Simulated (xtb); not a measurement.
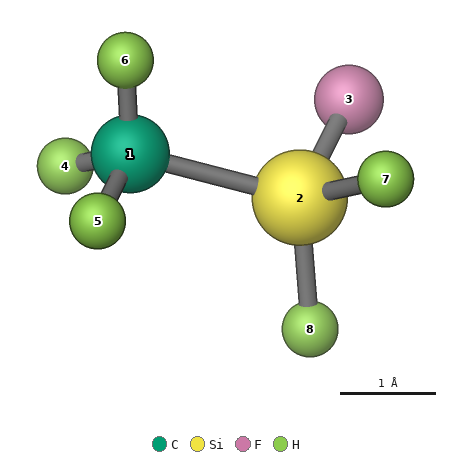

The structure as given in the input (ball-and-stick view, seen at a tilt; atoms are numbered from 1 in the order of the input). Bond lengths as drawn: C–H 1.05 to 1.17 Å, C–Si 1.90 Å, F–Si 1.63 Å and H–Si 1.44 to 1.47 Å.

Run report: CH5FSi, geometry relaxation (part 1 of 3)

- system: CH5FSi
- method: GFN2-xTB (xtb 6.7.1 later snapshot)

What the program printed
```
* xtb version 6.7.1
   ID    Z sym.   atoms
    1    6 C      1
    2   14 Si     2
    3    9 F      3
    4    1 H      4-8

           -------------------------------------------------
          |                Calculation Setup                |
           -------------------------------------------------

          program call               : xtb start.xyz --gfn2 --ohess vtight
          coordinate file            : start.xyz
          omp threads                :                     1

           -------------------------------------------------
          |                 G F N 2 - x T B                 |
           -------------------------------------------------

      * Hamiltonian:
        H0-scaling (s, p, d)           1.850000    2.230000    2.230000
        zeta-weighting                 0.500000
      * Dispersion:
        s8                             2.700000
        a1                             0.520000
        a2                             5.000000
        s9                             5.000000
      * Repulsion:
        kExp                           1.500000    1.000000
        rExp                           1.000000
      * Coulomb:
        alpha                          2.000000
        third order                    shell-resolved
        anisotropic                    true
        a3                             3.000000
        a5                             4.000000
        cn-shift                       1.200000
        cn-exp                         4.000000
        max-rad                        5.000000

          ...................................................
          :                      SETUP                      :
          :.................................................:
          :  # basis functions                  23          :
          :  # atomic orbitals                  22          :
          :  # shells                           12          :
          :  # electrons                        20          :
          :  max. iterations                   250          :
          :  Hamiltonian                  GFN2-xTB          :
          :  restarted?                      false          :
          :  GBSA solvation                  false          :
          :  PC potential                    false          :
          :  electronic temp.          300.0000000     K    :
          :  accuracy                    1.0000000          :
          :  -> integral cutoff          0.2500000E+02      :
          :  -> integral neglect         0.1000000E-07      :
          :  -> SCF convergence          0.1000000E-05 Eh   :
          :  -> wf. convergence          0.1000000E-03 e    :
          :  Broyden damping             0.4000000          :
          :  net charge                          0          :
          :  unpaired electrons                  0          :
          ...................................................

 iter      E             dE          RMSdq      gap      omega  full diag
   1    -11.2343895 -0.112344E+02  0.549E+00    7.46       0.0  T
   2    -11.2964428 -0.620533E-01  0.220E+00    6.30       1.0  T
   3    -11.2995711 -0.312836E-02  0.185E+00    6.69       1.0  T
   4    -11.3018408 -0.226968E-02  0.117E+00    6.53       1.0  T
   5    -11.3011418  0.699061E-03  0.663E-01    6.63       1.0  T
   6    -11.3019966 -0.854792E-03  0.142E-01    6.52       1.0  T
   7    -11.3020108 -0.142866E-04  0.263E-02    6.50       1.3  T
   8    -11.3020107  0.152271E-06  0.155E-02    6.50       2.3  T
   9    -11.3020109 -0.170155E-06  0.873E-03    6.49       4.1  T
  10    -11.3020111 -0.259083E-06  0.342E-03    6.49      10.3  T
  11    -11.3020111 -0.526949E-08  0.671E-04    6.49      52.7  T
  12    -11.3020111 -0.801474E-09  0.276E-04    6.49     128.1  T

   *** convergence criteria satisfied after 12 iterations ***

         #    Occupation            Energy/Eh            Energy/eV
      -------------------------------------------------------------
         1        2.0000           -0.8386715             -22.8214
       ...           ...                  ...                  ...
         4        2.0000           -0.5029766             -13.6867
         5        2.0000           -0.5027472             -13.6804
         6        2.0000           -0.4982740             -13.5587
         7        2.0000           -0.4774371             -12.9917
         8        2.0000           -0.4682627             -12.7421
         9        2.0000           -0.4311964             -11.7335
        10        2.0000           -0.4167970             -11.3416 (HOMO)
        11                         -0.1781172              -4.8468 (LUMO)
        12                         -0.1668775              -4.5410
        13                         -0.1517944              -4.1305
        14                         -0.0442537              -1.2042
        15                         -0.0330418              -0.8991
       ...                                ...                  ...
        22                          0.8351790              22.7264
      -------------------------------------------------------------
                  HL-Gap            0.2386799 Eh            6.4948 eV
             Fermi-level           -0.2974571 Eh           -8.0942 eV

 SCC (total)                   0 d,  0 h,  0 min,  0.003 sec
 SCC setup                      ...        0 min,  0.000 sec (  1.981%)
 Dispersion                     ...        0 min,  0.000 sec (  0.870%)
 classical contributions        ...        0 min,  0.000 sec (  0.193%)
 integral evaluation            ...        0 min,  0.000 sec ( 12.327%)
 iterations                     ...        0 min,  0.002 sec ( 59.293%)
 molecular gradient             ...        0 min,  0.001 sec ( 23.428%)
 printout                       ...        0 min,  0.000 sec (  1.614%)

         :::::::::::::::::::::::::::::::::::::::::::::::::::::
         ::                     SUMMARY                     ::
         :::::::::::::::::::::::::::::::::::::::::::::::::::::
         :: total energy             -11.206432735553 Eh    ::
         :: gradient norm              0.078861121400 Eh/a0 ::
         :: HOMO-LUMO gap              6.494809562129 eV    ::
         ::.................................................::
         :: SCC energy               -11.302010276287 Eh    ::
         :: -> isotropic ES            0.027453449709 Eh    ::
         :: -> anisotropic ES          0.002335937636 Eh    ::
         :: -> anisotropic XC          0.003232178184 Eh    ::
         :: -> dispersion             -0.003117790681 Eh    ::
         :: repulsion energy           0.095577540733 Eh    ::
         :: add. restraining           0.000000000000 Eh    ::
         :: total charge              -0.000000000000 e     ::
         :::::::::::::::::::::::::::::::::::::::::::::::::::::

      -----------------------------------------------------------
     |                   =====================                   |
     |                        A N C O P T                        |
     |                   =====================                   |
     |               Approximate Normal Coordinate               |
     |                Rational Function Optimizer                |
      -----------------------------------------------------------

          ...................................................
          :                      SETUP                      :
          :.................................................:
          :   optimization level         verytight          :
          :   max. optcycles                   200          :
          :   ANC micro-cycles                  20          :
          :   degrees of freedom                18          :
          :.................................................:
          :   RF solver                   davidson          :
          :   write xtbopt.log                true          :
          :   linear?                        false          :
          :   energy convergence         0.1000000E-06 Eh   :
          :   grad. convergence          0.2000000E-03 Eh/α :
          :   maximum RF displ.          1.0000000          :
          :   Hlow (freq-cutoff)         0.1000000E-01      :
          :   Hmax (freq-cutoff)         5.0000000          :
          :   S6 in model hess.         20.0000000          :
          ...................................................

generating ANC from exact Hessian ...
Using Lindh-Hessian (1995)
 Shifting diagonal of input Hessian by    2.4266377915857429E-003
 Lowest  eigenvalues of input Hessian
    0.000000    0.000000    0.000000    0.000000    0.000000    0.000000
    0.010000    0.015231    0.018149    0.026386    0.037195    0.045910
    0.055545    0.068634    0.103641    0.111430    0.153613    0.275656
 Highest eigenvalues
    0.489907    0.638185    0.827712    1.073790    1.205998    1.504570

........................................................................
.............................. CYCLE    1 ..............................
........................................................................

 iter      E             dE          RMSdq      gap      omega  full diag
   1    -11.3020111 -0.113020E+02  0.299E-05    6.49       0.0  T
   2    -11.3020111 -0.140687E-11  0.137E-05    6.49    2581.2  T
   3    -11.3020111 -0.278888E-12  0.960E-06    6.49    3683.0  T
     SCC iter.                  ...        0 min,  0.000 sec
     gradient                   ...        0 min,  0.001 sec
 * total energy  :   -11.2064327 Eh     change       -0.2014460E-09 Eh
   gradient norm :     0.0788611 Eh/α   predicted     0.0000000E+00 (-100.00%)
   displ. norm   :     0.1806798 α      lambda       -0.7969985E-02
   maximum displ.:     0.1020078 α      in ANC's #7, #4, #11, ...

........................................................................
.............................. CYCLE    2 ..............................
........................................................................

 iter      E             dE          RMSdq      gap      omega  full diag
   1    -11.3058279 -0.113058E+02  0.549E-01    6.40       0.0  T
   2    -11.3058378 -0.989445E-05  0.369E-01    6.39       1.0  T
   3    -11.3058391 -0.136385E-05  0.462E-02    6.41       1.0  T
   4    -11.3058416 -0.247956E-05  0.217E-02    6.40       1.6  T
   5    -11.3058419 -0.236411E-06  0.828E-03    6.40       4.3  T
   6    -11.3058419 -0.846448E-07  0.138E-03    6.40      25.7  T
   7    -11.3058419 -0.128053E-08  0.351E-04    6.40     100.6  T
   8    -11.3058419 -0.141878E-10  0.102E-04    6.40     346.7  T
     SCC iter.                  ...        0 min,  0.001 sec
     gradient                   ...        0 min,  0.000 sec
 * total energy  :   -11.2116945 Eh     change       -0.5261798E-02 Eh
   gradient norm :     0.0278833 Eh/α   predicted    -0.4115084E-02 ( -21.79%)
   displ. norm   :     0.1065280 α      lambda       -0.1515475E-02
   maximum displ.:     0.0584076 α      in ANC's #3, #4, #6, ...

........................................................................
.............................. CYCLE    3 ..............................
........................................................................

 iter      E             dE          RMSdq      gap      omega  full diag
   1    -11.3080828 -0.113081E+02  0.288E-01    6.37       0.0  T
   2    -11.3080862 -0.342124E-05  0.199E-01    6.38       1.0  T
   3    -11.3080874 -0.119283E-05  0.252E-02    6.38       1.4  T
   4    -11.3080876 -0.163776E-06  0.103E-02    6.38       3.4  T
   5    -11.3080877 -0.787619E-07  0.611E-03    6.38       5.8  T
   6    -11.3080877 -0.338303E-07  0.280E-03    6.38      12.6  T
   7    -11.3080877 -0.376868E-08  0.833E-04    6.38      42.5  T
   8    -11.3080877 -0.262554E-09  0.147E-04    6.38     239.7  T
     SCC iter.                  ...        0 min,  0.001 sec
     gradient                   ...        0 min,  0.000 sec
 * total energy  :   -11.2124193 Eh     change       -0.7247411E-03 Eh
   gradient norm :     0.0060245 Eh/α   predicted    -0.7663363E-03 (   5.74%)
   displ. norm   :     0.0289521 α      lambda       -0.7066713E-04
   maximum displ.:     0.0175671 α      in ANC's #4, #3, #11, ...

........................................................................
.............................. CYCLE    4 ..............................
........................................................................

 iter      E             dE          RMSdq      gap      omega  full diag
   1    -11.3075023 -0.113075E+02  0.620E-02    6.37       0.0  T
   2    -11.3075026 -0.338758E-06  0.415E-02    6.37       1.0  T
   3    -11.3075026 -0.372818E-07  0.117E-02    6.37       3.0  T
   4    -11.3075027 -0.488390E-07  0.436E-03    6.37       8.1  T
   5    -11.3075027 -0.376889E-07  0.190E-03    6.37      18.6  T
   6    -11.3075027 -0.124804E-08  0.419E-04    6.37      84.5  T
   7    -11.3075027 -0.144489E-09  0.193E-04    6.37     183.2  T
     SCC iter.                  ...        0 min,  0.001 sec
     gradient                   ...        0 min,  0.000 sec
 * total energy  :   -11.2124579 Eh     change       -0.3858626E-04 Eh
   gradient norm :     0.0023716 Eh/α   predicted    -0.3536310E-04 (  -8.35%)
   displ. norm   :     0.0119752 α      lambda       -0.1098465E-04
   maximum displ.:     0.0063515 α      in ANC's #5, #7, #2, ...

........................................................................
.............................. CYCLE    5 ..............................
........................................................................

 iter      E             dE          RMSdq      gap      omega  full diag
   1    -11.3078279 -0.113078E+02  0.409E-02    6.38       0.0  T
   2    -11.3078280 -0.140619E-06  0.296E-02    6.37       1.2  T
   3    -11.3078280 -0.263188E-07  0.904E-03    6.37       3.9  T
   4    -11.3078280 -0.332971E-08  0.227E-03    6.37      15.6  T
   5    -11.3078280 -0.103610E-08  0.658E-04    6.37      53.7  T
   6    -11.3078280  0.107150E-10  0.311E-04    6.37     113.6  T
     SCC iter.                  ...        0 min,  0.000 sec
     gradient                   ...        0 min,  0.000 sec
 * total energy  :   -11.2124642 Eh     change       -0.6345443E-05 Eh
   gradient norm :     0.0012240 Eh/α   predicted    -0.5492507E-05 ( -13.44%)
   displ. norm   :     0.0084639 α      lambda       -0.2798558E-05
   maximum displ.:     0.0042089 α      in ANC's #1, #8, #3, ...
```

The xtb run behind this (8 atoms in its input) took 0.099 s (wall time) on one thread of Arm Neoverse V2. Launch command: `xtb start.xyz --gfn2 --ohess vtight > xtb.out`. The host was shared, so the time is rough.
